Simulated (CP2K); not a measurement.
# C7H9N (benzylamine), run twice

Wanted: the energy of C7H9N (benzylamine), PM6.

The calculation is run with CP2K 2026.2.

3 further runs of the same task are left out: 2 that didn't finish, 1 set aside as unsound or not needed.

### 1 The system as given

C7H9N: 17 atoms, total charge 0, spin state singlet. SMILES: `NCc1ccccc1`. Geometry: relaxed at GFN2-xTB. This is one conformer, not always the lowest.

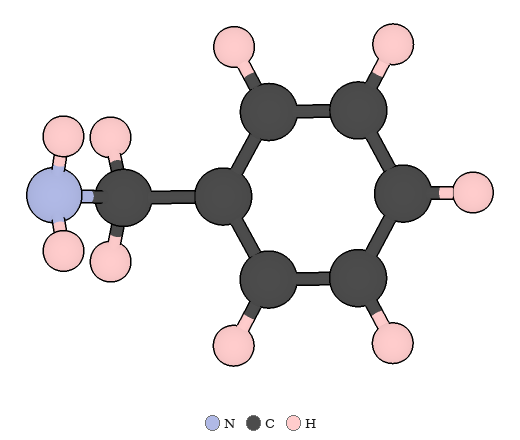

The structure, seen from a chosen angle (nitrogen light blue, carbon dark grey, hydrogen pink).

### 2 First attempt

qs.inp

```
&GLOBAL
   PROJECT_NAME qs
   RUNTYPE ENERGY
   PRINT_LEVEL MEDIUM
&END GLOBAL

&FORCE_EVAL
   METHOD QUICKSTEP
   &DFT
      ! Quickstep
      &QS
         METHOD PM6
         EPS_DEFAULT 1.0E-10
         &SE
            &COULOMB
               CUTOFF [angstrom] 50
               RC_RANGE [angstrom] 0
            &END COULOMB
            &EXCHANGE
               CUTOFF [angstrom] 50
               RC_RANGE [angstrom] 0
            &END EXCHANGE
         &END SE
      &END QS
      ! cluster boundary conditions
      &POISSON
         PERIODIC NONE
         POISSON_SOLVER ANALYTIC
      &END POISSON
      &SCF
         SCF_GUESS ATOMIC
         EPS_SCF 1.0E-07
         MAX_SCF 50
         &OT
            MINIMIZER DIIS
            PRECONDITIONER FULL_SINGLE_INVERSE
         &END OT
         &OUTER_SCF
            EPS_SCF 1.0E-07
            MAX_SCF 10
         &END OUTER_SCF
      &END SCF
      ! extra output
      &PRINT
         &MOMENTS
            PERIODIC F
            REFERENCE COM
            MAX_MOMENT 1
         &END MOMENTS
         &MO_CUBES
            NLUMO 1
            NHOMO -1
            WRITE_CUBE F
         &END MO_CUBES
         &HIRSHFELD OFF
         &END HIRSHFELD
      &END PRINT
   &END DFT
   &SUBSYS
      &CELL
         ABC 13.9 10.8 12.4
         PERIODIC NONE
      &END CELL
      &COORD
         UNIT bohr
         N      4.9859857     0.1589827     1.0539381
         C      3.1683715    -1.8030444     0.3797027
         C      0.5298036    -0.7910205    -0.0110171
         C     -0.2201153     0.1027255    -2.3638206
         C     -2.5865815     1.1638823    -2.6921983
         C     -4.2331755     1.3522502    -0.6676969
         C     -3.5019649     0.4720536     1.6853333
         C     -1.1343648    -0.5878371     2.0102907
         H      4.4305952     1.0347195     2.6681043
         H      5.0490836     1.4904459    -0.3263746
         H      3.8499768    -2.7076374    -1.3485653
         H      3.1800878    -3.2035204     1.8990047
         H      1.0607222    -0.0448810    -3.9496221
         H     -3.1486428     1.8443727    -4.5334719
         H     -6.0811765     2.1798558    -0.9248320
         H     -4.7803079     0.6130649     3.2711159
         H     -0.5682973    -1.2744124     3.8501091
      &END COORD
      &TOPOLOGY
         &CENTER_COORDINATES
         &END CENTER_COORDINATES
      &END TOPOLOGY
   &END SUBSYS
&END FORCE_EVAL
```

Command:

```sh
$ OMP_NUM_THREADS=1 cp2k.psmp -i qs.inp -o qs.out
```

Log:

```text
Possible matches for unknown keyword

 RUNTYPE

   keyword RUN_TYPE in section %__ROOT__%GLOBAL score:  109
   enum RTP in section %__ROOT__%GLOBAL for keyword RUN_TYPE score:  106
   enum AUTO in section %__ROOT__%GLOBAL for keyword ELPA_KERNEL score:  105
   enum NONE in section %__ROOT__%GLOBAL for keyword RUN_TYPE score:  105
   enum PINT in section %__ROOT__%GLOBAL for keyword RUN_TYPE score:  105

 *******************************************************************************
 *   ___                                                                       *
 *  /   \                                                                      *
 * [ABORT]                                                                     *
 *  \___/           found an unknown keyword RUNTYPE in section GLOBAL         *
 *    |                                                                        *
 *  O/|                                                                        *
 * /| |                                                                        *
 * / \                                               input/input_parsing.F:253 *
 *******************************************************************************

 ===== Routine Calling Stack =====

            3 section_vals_parse
            2 section_vals_parse
            1 read_input

Program received signal SIGABRT: Process abort signal.

Backtrace for this error:
#0  0x543c2947f957 in ???
#1  0x543c49d34cac in __pthread_kill_implementation
#2  0x543c49cdbfb7 in raise
#3  0x543c49cc5d37 in abort
#4  0x543c29b52d83 in ???
#5  0x543c29b54297 in ???
#6  0x543c29cc42b7 in ???
#7  0x543c29cc38f7 in ???
#8  0x543c29599807 in ???
#9  0x543c29e04e8b in ???
#10  0x543c29e09d0b in ???
#11  0x543c29520db3 in ???
#12  0x543c2951ef13 in ???
#13  0x543c49cc6573 in __libc_start_call_main
#14  0x543c49cc6657 in __libc_start_main_impl
#15  0x543c2951f06f in ???
#16  0xffffffffffffffff in ???
```

Run time: 0.48 s. Hardware: 1 thread of Arm Neoverse N1, shared host; peak memory 0.13 GiB.

### 3 What went wrong

The input was rejected.

The telling line is `Possible matches for unknown keyword`. The cause is that the input text is malformed or holds a word that the program doesn't know.

### 4 Second attempt

run.inp

```
&GLOBAL
   PROJECT run
   RUN_TYPE ENERGY
   PRINT_LEVEL MEDIUM
&END

&FORCE_EVAL
   METHOD Quickstep
   &DFT
      &QS
         METHOD PM6
         EPS_DEFAULT 1.0E-10
         &SE
            &COULOMB
               CUTOFF [angstrom] 50
               RC_RANGE [angstrom] 0
            &END
            &EXCHANGE
               CUTOFF [angstrom] 50
               RC_RANGE [angstrom] 0
            &END
         &END
      &END
      &POISSON
         PERIODIC NONE
         POISSON_SOLVER ANALYTIC
      &END
      &SCF
         SCF_GUESS ATOMIC
         EPS_SCF 1.0E-07
         MAX_SCF 50
         &OT
            MINIMIZER DIIS
            PRECONDITIONER FULL_SINGLE_INVERSE
         &END
         &OUTER_SCF
            EPS_SCF 1.0E-07
            MAX_SCF 10
         &END
      &END
      &PRINT
         &MOMENTS
            PERIODIC F
            REFERENCE COM
            MAX_MOMENT 1
         &END
         &MO_CUBES
            NLUMO 1
            NHOMO -1
            WRITE_CUBE F
         &END
         &HIRSHFELD OFF
         &END
      &END
   &END
   &SUBSYS
      &CELL
         ABC 13.9 10.8 12.4
         PERIODIC NONE
      &END
      &COORD
         UNIT bohr
         N      4.9859857     0.1589827     1.0539381
         C      3.1683715    -1.8030444     0.3797027
         C      0.5298036    -0.7910205    -0.0110171
         C     -0.2201153     0.1027255    -2.3638206
         C     -2.5865815     1.1638823    -2.6921983
         C     -4.2331755     1.3522502    -0.6676969
         C     -3.5019649     0.4720536     1.6853333
         C     -1.1343648    -0.5878371     2.0102907
         H      4.4305952     1.0347195     2.6681043
         H      5.0490836     1.4904459    -0.3263746
         H      3.8499768    -2.7076374    -1.3485653
         H      3.1800878    -3.2035204     1.8990047
         H      1.0607222    -0.0448810    -3.9496221
         H     -3.1486428     1.8443727    -4.5334719
         H     -6.0811765     2.1798558    -0.9248320
         H     -4.7803079     0.6130649     3.2711159
         H     -0.5682973    -1.2744124     3.8501091
      &END
      &TOPOLOGY
         &CENTER_COORDINATES
         &END
      &END
   &END
&END
```

Command:

```sh
$ OMP_NUM_THREADS=1 cp2k.psmp -i run.inp -o run.out
```

Log:

```text
CP2K| version string:                                       CP2K version 2026.2
[...]
 GLOBAL| Method name                                                        CP2K
[...]
 GLOBAL| Run type                                                         ENERGY
[...]
                             - Atoms:                                         17
[...]
                             - Spherical basis functions:                     41
[...]
 Number of electrons:                                                         42
[...]
     1 OT DIIS     0.80E-01    0.0     0.21440492       -32.0793884811 -3.21E+01
[...]
    30 OT DIIS     0.80E-01    0.0     0.00000009       -42.5808727947 -5.67E-12
  *** SCF run converged in    30 steps ***
  Core-core repulsion energy [eV]:                           4346.88471111046329
  Core Hamiltonian energy [eV]:                             -1846.04596907573637
  Two-electron integral energy [eV]:                        -7319.04643319634943
  Electronic energy [eV]:                                   -5505.56918567391131
  Total energy [eV]:                                        -1158.68447456344734
  Atomic reference energy [eV]:                              1159.69291561583350
  Heat of formation [kcal/mol]:                                23.25520496670834
[...]
 SE_DIPOLE| Moment [Debye]          1.58219965      -0.73325808       0.21560533
 SE_DIPOLE| Derivative [a.u.]       0.00000000       0.00000000       0.00000000
 *** WARNING in qs_scf_post_se.F:140 :: Printing of MO cube files not ***
 *** implemented for Semi-Empirical method.                           ***
 ENERGY| Total FORCE_EVAL ( QS ) energy [hartree]            -42.580872794687892
[...]
```

Run time: 1.5 s. Hardware: 1 thread of Arm Neoverse N1, shared host; peak memory 0.14 GiB.

### 5 Outcome

Level: PM6.

| quantity | value |
| --- | --- |
| total energy | -42.58087 Eh |
| dipole moment | 1.76 D |
| heat of formation | 23.3 kcal/mol |
